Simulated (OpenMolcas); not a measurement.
# HNO (SMILES N=O) at 6 levels

We compute a comparison of 6 runs (HF/STO-3G, B2PLYP/STO-3G, B3LYP/STO-3G, M06-2X/STO-3G, UB3LYP/STO-3G, CISD/STO-3G) of HNO. 

Program for the calculation: OpenMolcas 26.06.

2 further runs of the same task are left out: 1 for a known fault of the program, 1 that didn't finish.

## Step 1: The molecule

The species is HNO (3 atoms), meant as a singlet with charge 0. As SMILES, `N=O`. The N1–H3 distance was set to 2.127 Å, away from the relaxed value. At this shape a bond of the SMILES string is far longer than usual.

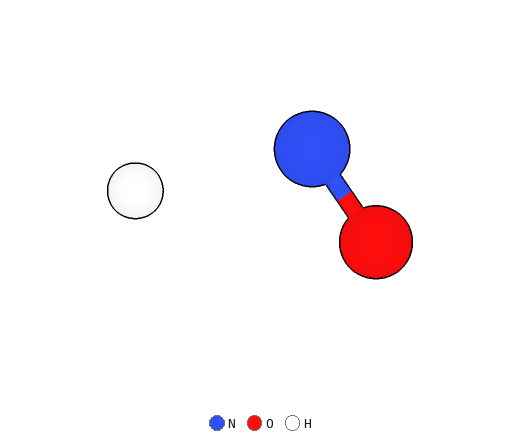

The structure, seen from a chosen angle (nitrogen blue, oxygen red, hydrogen white).

## Step 2: The energy at HF/STO-3G (run 1)

The input, job.input:

```
* HNO Hartree-Fock
>>> EXPORT MOLCAS_PRINT=2

&GATEWAY
 BASLIB=$CurrDir
 BASISSET
 N.STO-3G....
 N1 -0.095803 1.335542 0.105026 angstrom
 End of Basis
 BASISSET
 O.STO-3G....
 O2 0.943197 1.419952 0.678686 angstrom
 End of Basis
 BASISSET
 H.STO-3G....
 H3 -0.471600 -0.709980 -0.339350 angstrom
 End of Basis

&SEWARD

&SCF
 THRESHOLDS=1e-10 1e-07 1e-07 1e-05
 PRORBITALS=1 1
```

The basis set STO-3G is read from a file made from the Basis Set Exchange's data (not shown).

The run is started by

```console
$ export MOLCAS_MEM=1860
$ pymolcas job.input > job.log
```

Standard output:

```text
--- Start Module: gateway ---
[...]
--- Stop Module: gateway /rc=_RC_ALL_IS_WELL_ ---
--- Start Module: seward ---
[...]
      Basis functions           11
--- Stop Module: seward /rc=_RC_ALL_IS_WELL_ ---
--- Start Module: scf ---
[...]
       Convergence after  13 Iterations
[...]
::    Total SCF energy                               -127.8527543092
[...]
      Total spin, S                                     0.0000000000
[...]
      Total electronic charge=   16.000000
      Total            charge=   -0.000000
[...]
      Dipole Moment (debye):
      Origin of the operator (angstrom)=    0.4280    1.3126    0.3865
                   X=  3.5105E-01               Y=  4.6053E-01               Z=  2.4461E-01           Total=  6.2862E-01
      Quadrupole Moment (debye*angstrom):
[...]
--- Stop Module: scf /rc=_RC_ALL_IS_WELL_ ---
[...]
```

Wall time 1.6 s (1 thread of Arm Neoverse V1, shared host); peak memory 0.37 GiB.

## Step 3: The energy at B2PLYP/STO-3G (run 2)

The input, job.input:

```
&GATEWAY
 BasLib=$CurrDir
 BasisSet
 N.STO-3G....
 N1 -0.095803 1.335542 0.105026 angstrom
 End of Basis
 BasisSet
 O.STO-3G....
 O2 0.943197 1.419952 0.678686 angstrom
 End of Basis
 BasisSet
 H.STO-3G....
 H3 -0.471600 -0.709980 -0.339350 angstrom
 End of Basis

&SEWARD
 GridInput
 Grid=UltraFine
 End of Grid

&SCF
 KSDFT=B2PLYP_SCF
 Thresholds=1e-10 1e-07 1e-07 1e-05
 PrOrbitals=1 1

&MBPT2
 Frozen=2
```

The basis set STO-3G is read from a file made from the Basis Set Exchange's data (not shown).

The run is started by

```console
$ export MOLCAS_MEM=1860
$ pymolcas job.input > job.log
```

Standard output:

```text
--- Start Module: gateway ---
[...]
--- Stop Module: gateway /rc=_RC_ALL_IS_WELL_ ---
[...]
      Basis functions           11
[...]
--- Start Module: scf ---
[...]
       Convergence after  12 Iterations
[...]
::    Total KS-DFT energy                            -128.3285807216
[...]
      Total spin, S                                     0.0000000000
[...]
      Total electronic charge=   16.000000
      Total            charge=   -0.000000
[...]
      Dipole Moment (debye):
      Origin of the operator (angstrom)=    0.4280    1.3126    0.3865
                   X=  5.2113E-01               Y=  6.0226E-01               Z=  3.5355E-01           Total=  8.7137E-01
      Quadrupole Moment (debye*angstrom):
[...]
--- Stop Module: scf /rc=_RC_ALL_IS_WELL_ ---
[...]
--- Start Module: mbpt2 ---
[...]
 ###    WARNING: MP2 implementation intended for RHF references only         ###
 ###############################################################################
MBPT2 WARNING: Reference function according to RunFile:KS-DFT
I'll assume you know what you're doing and continue
WARNING!
Default frozen orbitals as non valence orbitals is overwritten by user input.
Default values:   2
[...]
       Reference weight ( Cref**2 )         =        0.69889
::    Total MBPT2 energy                             -128.6499226685
[...]
      Total MBPT2 calculations                           0.03      0.03
--- Stop Module: mbpt2 /rc=_RC_ALL_IS_WELL_ ---
[...]
```

Run time: 3.3 s. Hardware: 1 thread of Arm Neoverse V1, shared host; peak memory 0.37 GiB.

Runs 3 to 5 aren't shown in full; the table further down has their settings and results.

## Step 4: A single-point energy at CISD/STO-3G (run 6)

The input, job.inp:

```
&GATEWAY
  BASLIB=$CurrDir
  BASISSET
  N.STO-3G....
  N1 -0.095803 1.335542 0.105026 angstrom
  End of Basis
  BASISSET
  O.STO-3G....
  O2 0.943197 1.419952 0.678686 angstrom
  End of Basis
  BASISSET
  H.STO-3G....
  H3 -0.471600 -0.709980 -0.339350 angstrom
  End of Basis

&SEWARD

&SCF
  THRESHOLDS=1e-10 1e-07 1e-07 1e-05
  PRORBITALS=1 1

&MOTRA
  FROZEN=2

&GUGA
  ELECTRONS=12
  SPIN=1
  INACTIVE=6
  ACTIVE=0
  CIALL=1

&CPF
  SDCI
```

The basis set STO-3G is read from a file made from the Basis Set Exchange's data (not shown).

The run is started by

```console
$ export MOLCAS_MEM=1860
$ pymolcas job.inp > job.log
```

Standard output:

```text
--- Start Module: gateway ---
[...]
--- Stop Module: gateway /rc=_RC_ALL_IS_WELL_ ---
[...]
      Basis functions           11
[...]
       Convergence after  13 Iterations
[...]
::    Total SCF energy                               -127.8527543092
[...]
      Total spin, S                                     0.0000000000
[...]
      *** WARNING: Default frozen orbitals is overwritten by user input.
      *** Default values:   2
[...]
--- Start Module: guga ---
[...]
--- Stop Module: guga /rc=_RC_ALL_IS_WELL_ ---
--- Start Module: cpf ---
[...]
      Active orbitals                            0       0
[...]
      Spin quantum number                      0.0
[...]
     FINAL CI ENERGY          -128.09690517
     FINAL CORRELATION ENERGY   -0.24415086  REFERENCE ENERGY    -127.85275431
[...]
     REL. CI ENERGY           -128.09690517
[...]
      Total electronic charge=   16.000000
      Total            charge=    0.000000
[...]
      Dipole Moment (debye):
      Origin of the operator (angstrom)=    0.4280    1.3126    0.3865
                   X=  6.1386E-01               Y=  4.7431E-01               Z=  3.8883E-01           Total=  8.6775E-01
      Quadrupole Moment (debye*angstrom):
[...]
--- Stop Module: cpf /rc=_RC_ALL_IS_WELL_ ---
[...]
```

Wall time 1.8 s (1 thread of Arm Neoverse V1, shared host); peak memory 0.37 GiB.

## Step 5: Overview of the runs

```csv
run,level,frozen core orbitals,integration grid,energy (Eh),dipole moment (D) of the reference,HOMO energy (eV),LUMO energy (eV),wall time
1,HF/STO-3G,–,–,-127.852754,0.63,-5.80,3.42,1.6 s
2,B2PLYP/STO-3G,2,UltraFine,-128.415343,0.87,-4.45,1.30,3.3 s
3,B3LYP/STO-3G,–,UltraFine,-128.574759,1.07,-3.47,-0.87,4.2 s
4,M06-2X/STO-3G,–,UltraFine,-128.548210,0.90,-4.56,1.15,3.6 s
5,UB3LYP/STO-3G,–,UltraFine,-128.605170,0.64,-3.65,-0.50,9.3 s
6,CISD/STO-3G,2,–,-128.096905,0.63,-5.80,3.42,1.8 s
```

## Step 6: Results

| quantity | value |
| --- | --- |
| run 6: total energy | -128.09691 Eh |
| run 6: dipole moment (mean-field density) | 0.63 D |
| run 6: HOMO energy (Hartree–Fock orbitals) | -5.80 eV |
| run 6: LUMO energy (Hartree–Fock orbitals) | 3.42 eV |
| run 6: HOMO–LUMO gap (Hartree–Fock orbitals) | 9.22 eV |
| run 6: correlation energy (2 core orbitals frozen) | -244.2 mEh |

In words: Over runs 1, 2, 3, 4, 5 the dipole moment (its size) runs from 0.63 D (HF/STO-3G) to 1.07 D (B3LYP/STO-3G). Over runs 1, 2, 3, 4, 5 the HOMO–LUMO gap runs from 2.61 eV (B3LYP/STO-3G) to 9.22 eV (HF/STO-3G). Exact exchange widens orbital gaps. For B2PLYP the log adds the whole second-order term; the table takes 0.27 of it, as the functional is defined. Totals of different functionals can't be ranked against each other. In runs 1, 2, 3, 4, 5, 6 the basis is minimal, so the values are rough. In runs 1, 2, 3, 4, 6 a closed-shell determinant meets a far-stretched bond, which it describes badly. Spin contamination of the reference: run 5 ⟨S²⟩ = 0.81. Where it is this large, the reference is a mixture of spin states, and values that rest on it are in doubt. All runs together took 24 s, the longest 9.3 s.
